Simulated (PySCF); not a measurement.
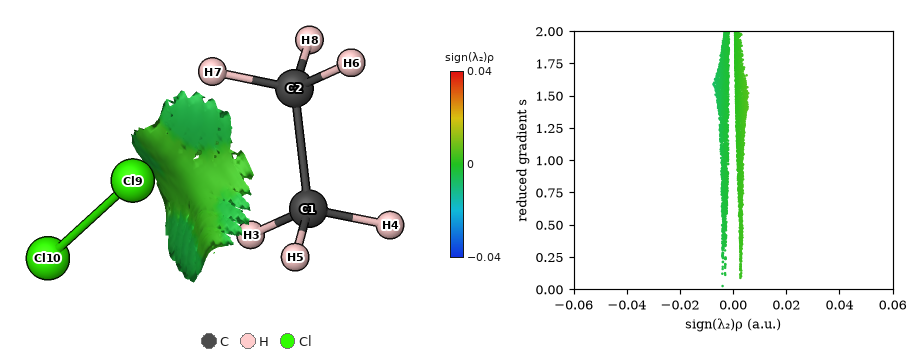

*C2H6Cl2, SMILES `CC.ClCl`. Non-covalent interaction surfaces between the fragments (reduced density gradient s = 0.5, coloured by sign(λ₂)ρ in a.u.; trimmed to the region between the fragments where ρ is under 0.06 a.u.). Fragment A: H6C2 (atoms 1–8); fragment B: Cl2. The plot gives s against sign(λ₂)ρ for grid points between the fragments.*

Computed with PySCF, HF/6-31+G*, geometry: GFN2-xTB. GFN2-xTB bond lengths at metals and heavier atoms can be off by up to 0.1 Å and shapes distorted, which carries into these values.

Input script:

```python
import numpy as np
from pyscf import gto, scf, dft
from pyscf.scf import atom_ks, atom_hf
from scipy.linalg import block_diag
from pyscf.dispersion import dftd3

def solve(mol, dm0=None, hcore=None):
    mf = scf.UHF(mol) if mol.spin else scf.RHF(mol)
    mf = mf.density_fit(auxbasis='def2-universal-jkfit')
    mf.conv_tol, mf.max_cycle = 1e-8, 80
    if hcore is not None:
        mf.get_hcore = lambda *args: hcore
    mf.kernel(dm0)
    if not mf.converged:
        mf = mf.newton().run(mf.mo_coeff, mf.mo_occ, max_cycle=30)
    assert mf.converged, 'SCF not converged'
    return mf

mol = gto.M(atom='''
C     -2.40405    -0.51803    -0.55993
C     -2.43074     0.51686     0.55492
H     -2.33868    -1.52293    -0.14857
H     -3.30714    -0.45384    -1.16290
H     -1.54761    -0.35871    -1.21099
H     -2.47536     1.52248     0.14246
H     -1.53859     0.44028     1.17218
H     -3.29965     0.36987     1.19254
Cl     1.28290     0.99426    -0.17099
Cl     1.27685    -0.99368     0.17366
''', basis='6-31+g*', charge=0, spin=0, verbose=4)
mol_a = gto.M(atom='''
C     -2.40405    -0.51803    -0.55993
C     -2.43074     0.51686     0.55492
H     -2.33868    -1.52293    -0.14857
H     -3.30714    -0.45384    -1.16290
H     -1.54761    -0.35871    -1.21099
H     -2.47536     1.52248     0.14246
H     -1.53859     0.44028     1.17218
H     -3.29965     0.36987     1.19254
ghost-Cl     1.28290     0.99426    -0.17099
ghost-Cl     1.27685    -0.99368     0.17366
''', basis='6-31+g*', charge=0, spin=0, verbose=4)
mol_b = gto.M(atom='''
ghost-C     -2.40405    -0.51803    -0.55993
ghost-C     -2.43074     0.51686     0.55492
ghost-H     -2.33868    -1.52293    -0.14857
ghost-H     -3.30714    -0.45384    -1.16290
ghost-H     -1.54761    -0.35871    -1.21099
ghost-H     -2.47536     1.52248     0.14246
ghost-H     -1.53859     0.44028     1.17218
ghost-H     -3.29965     0.36987     1.19254
Cl     1.28290     0.99426    -0.17099
Cl     1.27685    -0.99368     0.17366
''', basis='6-31+g*', charge=0, spin=0, verbose=4)
ab, a, b = solve(mol), solve(mol_a), solve(mol_b)
e_int = ab.e_tot - a.e_tot - b.e_tot
print('counterpoise-corrected interaction energy / kcal/mol', e_int * 627.5095)
def disp(atoms, charge):
    m = gto.M(atom=atoms, charge=charge, basis='sto-3g', spin=None, unit='Bohr', verbose=0)
    return dftd3.DFTD3Dispersion(m, xc='hf', version='d3bj').get_dispersion()['energy']
e_disp = disp(mol._atom, mol.charge) - disp(mol._atom[:8], mol_a.charge) - disp(mol._atom[8:], mol_b.charge)
print('D3(BJ) part / kcal/mol', e_disp * 627.5095)
# spherically averaged free atoms, for the promolecule
atm = scf.atom_hf.get_atm_nrhf(mol)
pro = block_diag(*[(atm[a[0]][2] * atm[a[0]][3]) @ atm[a[0]][2].T for a in mol._atom])
np.savez('result.npz', e_int=e_int, e_disp=e_disp, dm_a=a.make_rdm1(), dm_b=b.make_rdm1(), c=ab.mo_coeff, occ=ab.mo_occ, eps=ab.mo_energy, pro=pro, d=[f.dip_moment(verbose=0) for f in (ab, a, b)])
```

Command:

```sh
OMP_NUM_THREADS=1 python input.py
```

The run took 2.5 s on 1 thread of Arm Neoverse V1 (shared host), peak memory 0.18 GiB.

Partitions, critical points and surface values were worked out afterwards from this run's density.

Question: Which interactions hold the two fragments together?

Answer: Bond critical points between the fragments: H7···Cl9, 3.17 Å, ρ = 0.004 a.u.; H5···Cl10, 3.21 Å, ρ = 0.004 a.u. All are weak and appear green (van der Waals range). Several contacts close a ring, whose ring point adds a part with positive λ₂ between them. The pose is a local one from a semi-empirical search, not shown to be the most stable.

Question: How strongly are they bound?

Answer: The counterpoise-corrected interaction energy of the frozen fragments is +1.0 kcal/mol without dispersion correction and −1.4 kcal/mol with D3(BJ). The pair geometry is semi-empirical, not a minimum at this level.
